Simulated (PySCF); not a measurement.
**NMR shielding calculation of C6H4N2**

C6H4N2 (3-cyanopyridine), computed with GIAO PBE0/pcSseg-1 NMR shielding, non-relativistic, gas phase (PySCF 2.14.0).

The geometry comes from this level: GFN2-xTB. It belongs to a series of runs on one base structure; here: PBE0/pcSseg-1; damp 0.2; aux def2-universal-jkfit. Figures and captions count atoms from 1; the log counts them from 0 in places.

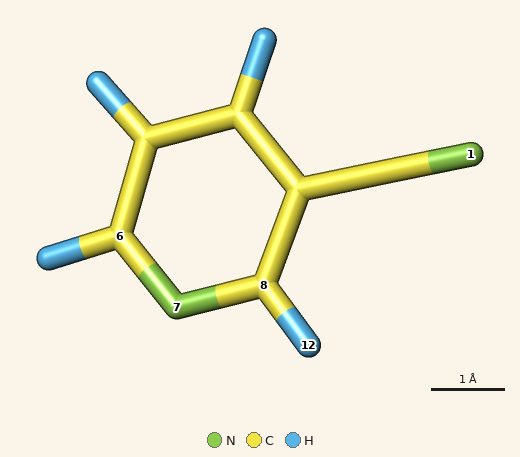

**Figure 1.** The structure (stick view, seen at an oblique angle; atoms are numbered from 1 in the order of the input).

## Input file
```
{"job": {"kind": "nmr", "xc": "PBE0", "basis": "pcSseg-1", "pop": true, "scf": {"damp": 0.2, "aux": "def2-universal-jkfit"}}, "charge": 0, "multiplicity": 1}
N      3.380711     0.874300    -0.078649
C      2.281587     0.550474    -0.052972
C      0.928420     0.145821    -0.021804
C     -0.105886     1.083560    -0.003737
C     -1.409505     0.623251     0.025377
C     -1.627544    -0.748418     0.035523
N     -0.651315    -1.640809     0.018268
C      0.592813    -1.212811    -0.009760
H      0.118260     2.140477    -0.012318
H     -2.239545     1.311777     0.039489
H     -2.629466    -1.155332     0.058592
H      1.362668    -1.972975    -0.024036
```

The first line tells a small driver script what to run in PySCF; the rest is the geometry in Å.

Run on 1 CPU thread, shared host.

Run as:
```bash
OMP_NUM_THREADS=1 python <driver script> task.json out
```

## What the program printed
```
damping 0.20 in the first 6 cycles
final grid: 110720 points
cycle   1  E = -340.0326601944  dE =  1.535e+00  |g| = 4.449e-01  |ddm| = 3.607e+00
cycle   2  E = -339.9722091949  dE =  6.045e-02  |g| = 7.125e-01  |ddm| = 1.167e+00
cycle   3  E = -339.7820191056  dE =  1.902e-01  |g| = 1.180e+00  |ddm| = 1.459e+00
cycle   4  E = -339.2602710896  dE =  5.217e-01  |g| = 1.852e+00  |ddm| = 3.108e+00
cycle   5  E = -338.4113081022  dE =  8.490e-01  |g| = 2.693e+00  |ddm| = 3.977e+00
cycle   6  E = -330.0316766505  dE =  8.380e+00  |g| = 5.696e+00  |ddm| = 1.204e+01
cycle   7  E = -294.9892225816  dE =  3.504e+01  |g| = 9.790e+00  |ddm| = 1.428e+02
cycle   8  E = -338.3747066081  dE = -4.339e+01  |g| = 2.598e+00  |ddm| = 1.474e+02
cycle   9  E = -338.9694477067  dE = -5.947e-01  |g| = 1.897e+00  |ddm| = 4.098e+00
cycle  10  E = -339.9971571413  dE = -1.028e+00  |g| = 5.514e-01  |ddm| = 2.637e+00
cycle  11  E = -340.0449067778  dE = -4.775e-02  |g| = 3.808e-01  |ddm| = 8.516e-01
cycle  12  E = -340.0818057217  dE = -3.690e-02  |g| = 6.639e-02  |ddm| = 4.159e-01
cycle  13  E = -340.0825780104  dE = -7.723e-04  |g| = 3.834e-02  |ddm| = 8.812e-02
cycle  14  E = -340.0828746295  dE = -2.966e-04  |g| = 9.601e-03  |ddm| = 3.617e-02
cycle  15  E = -340.0828941752  dE = -1.955e-05  |g| = 3.852e-03  |ddm| = 1.073e-02
cycle  16  E = -340.0828979786  dE = -3.803e-06  |g| = 1.139e-03  |ddm| = 4.948e-03
cycle  17  E = -340.0828983577  dE = -3.791e-07  |g| = 5.718e-04  |ddm| = 1.793e-03
cycle  18  E = -340.0828984452  dE = -8.743e-08  |g| = 1.535e-04  |ddm| = 6.367e-04
cycle  19  E = -340.0828984519  dE = -6.681e-09  |g| = 3.777e-05  |ddm| = 2.164e-04
cycle  20  E = -340.0828984522  dE = -3.836e-10  |g| = 1.551e-05  |ddm| = 4.946e-05
converged SCF energy = -340.0828984522

GIAO shielding tensors (ppm)
atom      isotropic    diamagn.    paramagn.     s11        s22        s33       span
  0 N      -57.104     340.865    -397.969   -211.514   -191.312    231.515    443.029
  1 C       64.267     258.137    -193.870    -55.995    -43.344    292.140    348.135
  2 C       72.725     261.642    -188.917    -36.106     80.452    173.830    209.936
  3 C       39.748     248.486    -208.738    -72.673     13.960    177.956    250.630
  4 C       58.754     257.176    -198.421    -55.108     49.879    181.491    236.598
  5 C       28.774     250.461    -221.687    -80.096     17.104    149.315    229.411
  6 N      -93.911     328.789    -422.700   -418.842   -174.240    311.348    730.190
  7 C       26.297     245.415    -219.118    -81.678     16.239    144.331    226.010
  8 H       23.530      30.808      -7.277     20.382     22.432     27.777      7.395
  9 H       24.165      30.458      -6.293     21.542     23.416     27.535      5.993
 10 H       22.583      28.776      -6.193     18.869     22.383     26.496      7.627
 11 H       22.474      29.118      -6.644     18.549     21.211     27.661      9.112
```

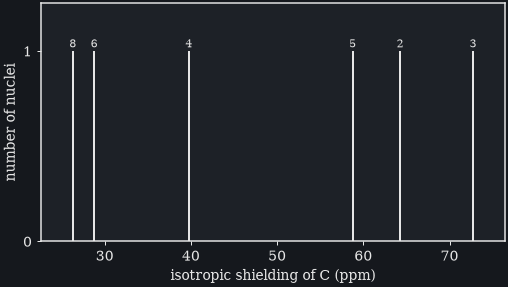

**Figure 2.** Isotropic shieldings of the carbon nuclei in this fixed geometry, labelled by atom number; shielding grows to the right, so chemical shift grows to the left. The least shielded is C8 (26.3 ppm), the most shielded C3 (72.7 ppm).

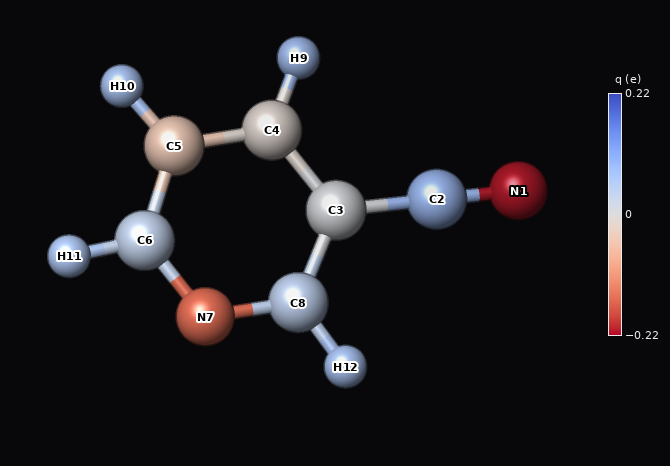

**Figure 3.** Hirshfeld charges, as the colour of each atom (ball-and-stick view, seen at a tilt; atoms are numbered from 1 in the order of the input). By element: N −0.21 to −0.15, C −0.04 to +0.08 and H +0.06 to +0.07 e.

## Key numbers

- outcome: converged
- total energy: −340.082898 hartree
- HOMO: −8.12 eV
- LUMO: −2.00 eV
- dipole moment: 3.92 D
- isotropic shielding, N: −93.9 to −57.1 ppm
- isotropic shielding, C: 26.3 to 72.7 ppm
- isotropic shielding, H: 22.5 to 24.2 ppm
- wall time: 19 s
- peak memory: 0.93 GiB

## Remarks

Settings chosen away from the usual ones: PBE0/pcSseg-1; damp 0.2; aux def2-universal-jkfit.

Hardware: one thread of Arm Neoverse V1. The machine was shared with other jobs.
